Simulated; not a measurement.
## Run report: GaCl3 (charge −1), geometry relaxation

GaCl3, charge −1, multiplicity 2, computed with B3LYP/def2-SVP, UKS.

The geometry comes from this level: PBE0-D4/def2-TZVP. Figures and captions count atoms from 1; the log counts them from 0 in places.

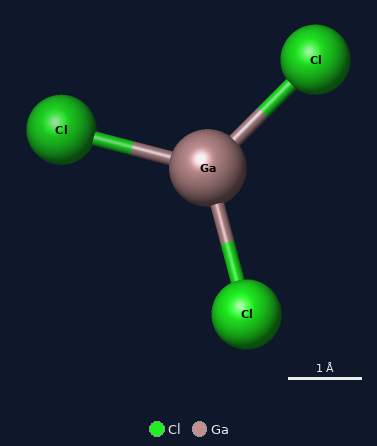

Fig. 1: The structure as given in the input (ball-and-stick view, seen on its broad side). Sticks mark near contacts. Bond lengths as drawn: Cl–Ga 2.11 Å.

## Input
```yaml
crystal:
  periodic: [false, false, false]
  atoms:
    - {symbol: Cl, position_ang: [0.866700, 0.371400, 1.887500]}
    - {symbol: Ga, position_ang: [0.013800, -0.015100, -0.005100]}
    - {symbol: Cl, position_ang: [-0.090300, -1.995000, -0.731600]}
    - {symbol: Cl, position_ang: [-0.734700, 1.578300, -1.171100]}
basis:
  gaussian: {orbitals: def2-SVP}
total_charge: -1
magnetization: {spin_polarized: true, initial_magnetization: 1}
hamiltonian: {xc: {name: B3LYP}}
relax: {}
```

Run on 1 thread of Arm Neoverse V1, 24 GiB of memory available, shared host.

Run as:
```bash
dft run job.yaml --threads 1 --pin off --max-ram 3480MiB --events-out events.jsonl --progress --plain --runs-dir runs
```

## Log
```
The last accepted step is kept in runs//last_step.txt (removed where the run ends without a failure and the disk answers)
Functional definition: B3LYP
  name "B3LYP"
  parameter a0 = 0.2
  parameter ax = 0.72
  parameter ac = 0.81
  exchange = (1 - a0 - ax)*slater_x + ax*b88_x + a0*exact_x
  correlation = (1 - ac)*vwn_rpa_c + ac*lyp_c
838 factors; integrals over basis functions are off by at most 2.7e-4 eV
mean field evaluation 1: about -89933.5554 eV, gradient 1.5e1 eV
mean field evaluation 2: about -89933.0042 eV, gradient 2.1e1 eV
mean field evaluation 4: about -89934.1476 eV, gradient 3.0e-1 eV
mean field evaluation 8: about -89934.1518 eV, gradient 3.9e-3 eV
mean field evaluation 16: about -89934.1518 eV, gradient 1.3e-5 eV
mean field -89934.15182474 eV, -3305.0191200016 hartree, gradient 1.3e-5 eV, S^2 0.751757; 3 other end points of the search recorded, 0 dependent functions left out
the calculation of the forces begins
reference -89934.15205217 eV, -3305.0191283596 hartree; 42, 41 occupied and 44, 45 virtual orbitals, 838 factors
relax step   1: F+E_penalty+E_count = -89934.15182474 eV  Δ(F+E_penalty+E_count) = +0.000e0 eV  max|allowed force component| = 3.362e0 eV/Å  Δτ_max = 0.0000 Å  (75 SCF iters, accepted)
these checks for a lower state are left out or cut short: starts, cluster_reference, orbital_swaps, neighbouring_geometries, increment
838 factors; integrals over basis functions are off by at most 2.1e-4 eV
mean field evaluation 32: about -89935.3170 eV, gradient 2.1e-5 eV
mean field -89935.31698409 eV, -3305.0619388182 hartree, gradient 7.5e-5 eV, S^2 0.752018; 1 other end points of the search recorded, 0 dependent functions left out
the calculation of the forces begins
reference -89935.31720483 eV, -3305.0619469301 hartree; 42, 41 occupied and 44, 45 virtual orbitals, 838 factors
relax step   2: F+E_penalty+E_count = -89935.31698409 eV  Δ(F+E_penalty+E_count) = -1.165e0 eV  max|allowed force component| = 8.603e-1 eV/Å  Δτ_max = 0.1814 Å  (46 SCF iters, accepted)
these checks for a lower state are left out or cut short: starts, cluster_reference, orbital_swaps, neighbouring_geometries, increment
838 factors; integrals over basis functions are off by at most 2.3e-4 eV
mean field -89935.43764723 eV, -3305.0663731066 hartree, gradient 1.9e-5 eV, S^2 0.752249; 0 other end points of the search recorded, 0 dependent functions left out
the calculation of the forces begins
reference -89935.43787329 eV, -3305.0663814141 hartree; 42, 41 occupied and 44, 45 virtual orbitals, 838 factors
relax step   3: F+E_penalty+E_count = -89935.43764723 eV  Δ(F+E_penalty+E_count) = -1.207e-1 eV  max|allowed force component| = 1.571e-1 eV/Å  Δτ_max = 0.0765 Å  (30 SCF iters, accepted)
these checks for a lower state are left out or cut short: starts, cluster_reference, orbital_swaps, neighbouring_geometries, increment
838 factors; integrals over basis functions are off by at most 2.4e-4 eV
mean field -89935.44290801 eV, -3305.0665664366 hartree, gradient 7.6e-6 eV, S^2 0.752328; 0 other end points of the search recorded, 0 dependent functions left out
the calculation of the forces begins
reference -89935.44313574 eV, -3305.0665748056 hartree; 42, 41 occupied and 44, 45 virtual orbitals, 838 factors
relax step   4: F+E_penalty+E_count = -89935.44290801 eV  Δ(F+E_penalty+E_count) = -5.261e-3 eV  max|allowed force component| = 3.344e-2 eV/Å  Δτ_max = 0.0201 Å  (34 SCF iters, accepted)
these checks for a lower state are left out or cut short: starts, cluster_reference, orbital_swaps, neighbouring_geometries, increment
838 factors; integrals over basis functions are off by at most 2.2e-4 eV
mean field -89935.54850509 eV, -3305.0704470576 hartree, gradient 7.3e-5 eV, S^2 0.752849; 0 other end points of the search recorded, 0 dependent functions left out
the calculation of the forces begins
reference -89935.54873487 eV, -3305.0704555021 hartree; 42, 41 occupied and 44, 45 virtual orbitals, 838 factors
relax step   5: F+E_penalty+E_count = -89935.54850509 eV  Δ(F+E_penalty+E_count) = -1.056e-1 eV  max|allowed force component| = 4.964e-1 eV/Å  Δτ_max = 0.2000 Å  (31 SCF iters, accepted)
these checks for a lower state are left out or cut short: starts, cluster_reference, orbital_swaps, neighbouring_geometries, increment
838 factors; integrals over basis functions are off by at most 2.3e-4 eV
mean field evaluation 64: about -89935.7500 eV, gradient 2.0e-5 eV
mean field -89935.74999240 eV, -3305.0778515800 hartree, gradient 2.4e-5 eV, S^2 0.752728; 0 other end points of the search recorded, 0 dependent functions left out
the calculation of the forces begins
reference -89935.75021965 eV, -3305.0778599312 hartree; 42, 41 occupied and 44, 45 virtual orbitals, 838 factors
relax step   6: F+E_penalty+E_count = -89935.74999240 eV  Δ(F+E_penalty+E_count) = -2.015e-1 eV  max|allowed force component| = 5.841e-1 eV/Å  Δτ_max = 0.1949 Å  (29 SCF iters, accepted)
these checks for a lower state are left out or cut short: starts, cluster_reference, orbital_swaps, neighbouring_geometries, increment
838 factors; integrals over basis functions are off by at most 2.8e-4 eV
mean field -89935.95121495 eV, -3305.0852463723 hartree, gradient 8.2e-5 eV, S^2 0.752005; 0 other end points of the search recorded, 0 dependent functions left out
the calculation of the forces begins
reference -89935.95144117 eV, -3305.0852546856 hartree; 42, 41 occupied and 44, 45 virtual orbitals, 838 factors
relax step   7: F+E_penalty+E_count = -89935.95121495 eV  Δ(F+E_penalty+E_count) = -2.012e-1 eV  max|allowed force component| = 3.259e-1 eV/Å  Δτ_max = 0.1953 Å  (29 SCF iters, accepted)
these checks for a lower state are left out or cut short: starts, cluster_reference, orbital_swaps, neighbouring_geometries, increment
838 factors; integrals over basis functions are off by at most 3.0e-4 eV
mean field -89935.96627752 eV, -3305.0857999116 hartree, gradient 2.2e-5 eV, S^2 0.751542; 0 other end points of the search recorded, 0 dependent functions left out
the calculation of the forces begins
reference -89935.96650282 eV, -3305.0858081909 hartree; 42, 41 occupied and 44, 45 virtual orbitals, 838 factors
relax step   8: F+E_penalty+E_count = -89935.96627752 eV  Δ(F+E_penalty+E_count) = -1.506e-2 eV  max|allowed force component| = 2.431e-1 eV/Å  Δτ_max = 0.0921 Å  (29 SCF iters, accepted)
these checks for a lower state are left out or cut short: starts, cluster_reference, orbital_swaps, neighbouring_geometries, increment
838 factors; integrals over basis functions are off by at most 2.9e-4 eV
mean field -89935.97758362 eV, -3305.0862154029 hartree, gradient 1.1e-5 eV, S^2 0.751676; 0 other end points of the search recorded, 0 dependent functions left out
the calculation of the forces begins
reference -89935.97780913 eV, -3305.0862236904 hartree; 42, 41 occupied and 44, 45 virtual orbitals, 838 factors
relax step   9: F+E_penalty+E_count = -89935.97758362 eV  Δ(F+E_penalty+E_count) = -1.131e-2 eV  max|allowed force component| = 1.359e-1 eV/Å  Δτ_max = 0.0426 Å  (30 SCF iters, accepted)
these checks for a lower state are left out or cut short: starts, cluster_reference, orbital_swaps, neighbouring_geometries, increment
838 factors; integrals over basis functions are off by at most 2.9e-4 eV
mean field -89935.97925213 eV, -3305.0862767197 hartree, gradient 7.6e-5 eV, S^2 0.751705; 0 other end points of the search recorded, 0 dependent functions left out
the calculation of the forces begins
reference -89935.97947785 eV, -3305.0862850147 hartree; 42, 41 occupied and 44, 45 virtual orbitals, 838 factors
relax step  10: F+E_penalty+E_count = -89935.97925213 eV  Δ(F+E_penalty+E_count) = -1.669e-3 eV  max|allowed force component| = 2.121e-2 eV/Å  Δτ_max = 0.0215 Å  (27 SCF iters, accepted)
these checks for a lower state are left out or cut short: starts, cluster_reference, orbital_swaps, neighbouring_geometries, increment
838 factors; integrals over basis functions are off by at most 2.9e-4 eV
mean field -89935.97929218 eV, -3305.0862781915 hartree, gradient 8.0e-5 eV, S^2 0.751701; 0 other end points of the search recorded, 0 dependent functions left out
the calculation of the forces begins
reference -89935.97951788 eV, -3305.0862864856 hartree; 42, 41 occupied and 44, 45 virtual orbitals, 838 factors
relax step  11: F+E_penalty+E_count = -89935.97929218 eV  Δ(F+E_penalty+E_count) = -4.005e-5 eV  max|allowed force component| = 1.742e-4 eV/Å  Δτ_max = 0.0028 Å  (21 SCF iters, accepted)
838 factors; integrals over basis functions are off by at most 2.9e-4 eV
mean field evaluation 96: about -89935.9793 eV, gradient 8.0e-5 eV
```

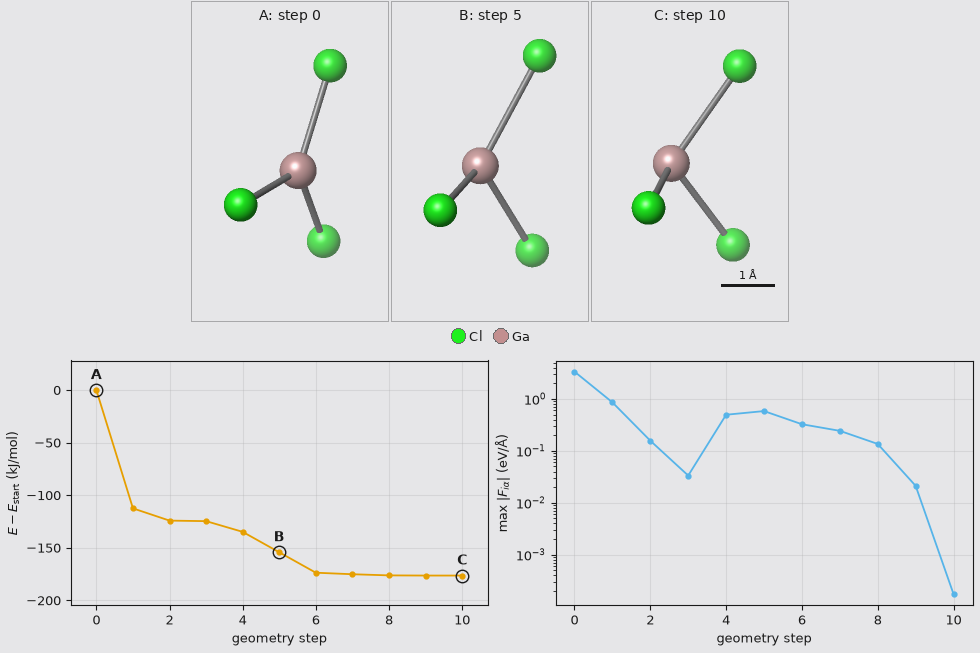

Fig. 2: Frames of the relaxation (ball-and-stick view, seen at a tilt) above the curves, on which the letters mark them (the first geometry is step 0 here and step 1 in the log).

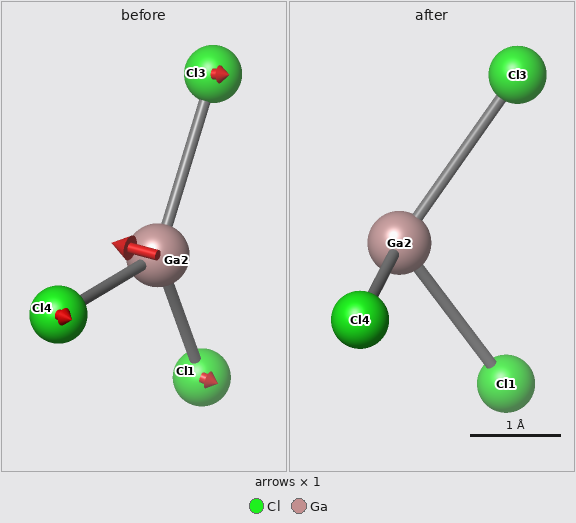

Fig. 3: Before (left) and after (right) the relaxation, at one scale (ball-and-stick view, seen at a tilt). The red arrows give the displacements, at true length. Over 10 geometry steps the energy falls by 176.3 kJ/mol. Largest force component: 3.4 eV/Å at the start, 0.00017 eV/Å at the end. The atom that moves furthest after the best rigid fit is Ga2 (0.61 Å). By element the largest moves are Ga 0.61 Å, Cl 0.21 Å. Among the contacts that change: Cl1–Ga2 2.112 → 2.297 Å. Among the angles that change: Cl1–Ga2–Cl3 120.0° → 108.3°. (Atoms are counted from 1 in the order of the input.)

```
mean field -89935.97929218 eV, -3305.0862781915 hartree, gradient 8.0e-5 eV, S^2 0.751701; 1 other end points of the search recorded, 0 dependent functions left out
the calculation of the forces begins
reference -89935.97951788 eV, -3305.0862864856 hartree; 42, 41 occupied and 44, 45 virtual orbitals, 838 factors
Total energy: -89935.97951788 eV, -3305.0862864856 hartree
Atom 0 at     1.063367     0.400584     1.836106 Å, force    -0.000067    -0.000033    -0.000174 eV/Å
Atom 1 at    -0.529528    -0.081323     0.253236 Å, force    -0.000044     0.000004     0.000078 eV/Å
Atom 2 at     0.088912    -2.009191    -0.831074 Å, force     0.000036     0.000123     0.000034 eV/Å
Atom 3 at    -0.567251     1.629530    -1.278569 Å, force     0.000075    -0.000094     0.000062 eV/Å
Dipole moment:    -0.187924    -0.022908     0.089282 e Å
```

## Trajectory as extended XYZ (Å, eV, eV/Å), 11 frames, from step=1 to step=11
```
4
Properties=species:S:1:pos:R:3:forces:R:3 step=1 energy=-89934.15182
Cl    0.8667    0.3714    1.8875    1.4487   0.6562   3.2126
Ga    0.0138   -0.0151   -0.0051   -0.0028   0.0000   0.0010
Cl   -0.0903   -1.9950   -0.7316   -0.1759  -3.3618  -1.2337
Cl   -0.7347    1.5783   -1.1711   -1.2700   2.7056  -1.9799
4
Properties=species:S:1:pos:R:3:forces:R:3 step=2 energy=-89935.31698
Cl    0.9400    0.4046    2.0499    0.3723   0.1681   0.8213
Ga    0.0134   -0.0152   -0.0050   -0.0056  -0.0007   0.0024
Cl   -0.0991   -2.1651   -0.7940   -0.0433  -0.8603  -0.3164
Cl   -0.7988    1.7152   -1.2712   -0.3234   0.6929  -0.5074
4
Properties=species:S:1:pos:R:3:forces:R:3 step=3 energy=-89935.43765
Cl    0.9714    0.4186    2.1181    0.0719   0.0312   0.1482
Ga    0.0118   -0.0154   -0.0043   -0.0126  -0.0015   0.0064
Cl   -0.1023   -2.2368   -0.8204   -0.0040  -0.1571  -0.0598
Cl   -0.8254    1.7732   -1.3136   -0.0553   0.1274  -0.0948
4
Properties=species:S:1:pos:R:3:forces:R:3 step=4 energy=-89935.44291
Cl    0.9809    0.4225    2.1353    0.0126   0.0020  -0.0020
Ga    0.0075   -0.0159   -0.0023   -0.0334  -0.0040   0.0161
Cl   -0.1018   -2.2555   -0.8280    0.0110  -0.0023  -0.0066
Cl   -0.8311    1.7885   -1.3253    0.0098   0.0043  -0.0074
4
Properties=species:S:1:pos:R:3:forces:R:3 step=5 energy=-89935.54850
Cl    1.0436    0.4311    2.1132    0.0087  -0.0509  -0.4266
Ga   -0.1720   -0.0378    0.0831   -0.4964  -0.0604   0.2363
Cl   -0.0423   -2.2550   -0.8589    0.1846   0.3846   0.0547
Cl   -0.7738    1.8013   -1.3577    0.3032  -0.2733   0.1356
4
Properties=species:S:1:pos:R:3:forces:R:3 step=6 energy=-89935.74999
Cl    1.0798    0.4282    2.0365   -0.1845  -0.1047  -0.5805
Ga   -0.3469   -0.0591    0.1663   -0.1905  -0.0232   0.0907
Cl    0.0187   -2.1964   -0.8679    0.0937   0.5841   0.1809
Cl   -0.6960    1.7669   -1.3553    0.2813  -0.4563   0.3089
4
Properties=species:S:1:pos:R:3:forces:R:3 step=7 energy=-89935.95121
Cl    1.0825    0.4101    1.8851   -0.2435  -0.0779  -0.2767
Ga   -0.5222   -0.0804    0.2497    0.2937   0.0359  -0.1393
Cl    0.0838   -2.0596   -0.8483   -0.0800   0.3259   0.1705
Cl   -0.5886    1.6695   -1.3069    0.0299  -0.2839   0.2455
4
Properties=species:S:1:pos:R:3:forces:R:3 step=8 energy=-89935.96628
Cl    1.0528    0.3942    1.7994    0.1618   0.0551   0.2112
Ga   -0.5442   -0.0831    0.2601   -0.1653  -0.0198   0.0810
Cl    0.0957   -1.9727   -0.8201    0.0424  -0.2431  -0.1184
Cl   -0.5488    1.6012   -1.2597   -0.0389   0.2077  -0.1738
4
Properties=species:S:1:pos:R:3:forces:R:3 step=9 energy=-89935.97758
Cl    1.0588    0.4004    1.8411    0.0648   0.0144   0.0219
Ga   -0.5127   -0.0793    0.2453   -0.1359  -0.0165   0.0651
Cl    0.0832   -2.0122   -0.8294    0.0430  -0.0406  -0.0384
Cl   -0.5738    1.6307   -1.2774    0.0280   0.0427  -0.0486
4
Properties=species:S:1:pos:R:3:forces:R:3 step=10 energy=-89935.97925
Cl    1.0641    0.4006    1.8354   -0.0103  -0.0023  -0.0038
Ga   -0.5321   -0.0816    0.2544    0.0212   0.0026  -0.0097
Cl    0.0898   -2.0088   -0.8313   -0.0066   0.0065   0.0059
Cl   -0.5663    1.6294   -1.2787   -0.0042  -0.0068   0.0075
4
Properties=species:S:1:pos:R:3:forces:R:3 step=11 energy=-89935.97929
Cl    1.0634    0.4006    1.8361   -0.0001   0.0000  -0.0002
Ga   -0.5295   -0.0813    0.2532    0.0000   0.0000   0.0001
Cl    0.0889   -2.0092   -0.8311    0.0000   0.0001   0.0000
Cl   -0.5673    1.6295   -1.2786    0.0001  -0.0001   0.0001
```

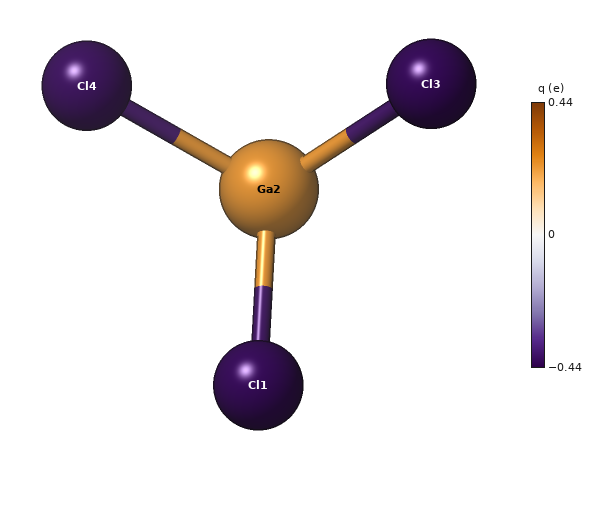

Fig. 4: Mulliken charges, as the colour of each atom (ball-and-stick view, seen on its broad side; atoms are numbered from 1 in the order of the input). By element: Cl −0.41 and Ga +0.24 e.

## Results in brief

| quantity | value |
| --- | --- |
| outcome | converged |
| total energy | −3305.086286 hartree |
| basis functions | 86 |
| largest force | 0.000 eV/Å |
| ⟨S²⟩ | 0.752 |
| SCF solution under orbital rotations | stable |
| wall time | 77 s |
| peak memory | 0.29 GiB |
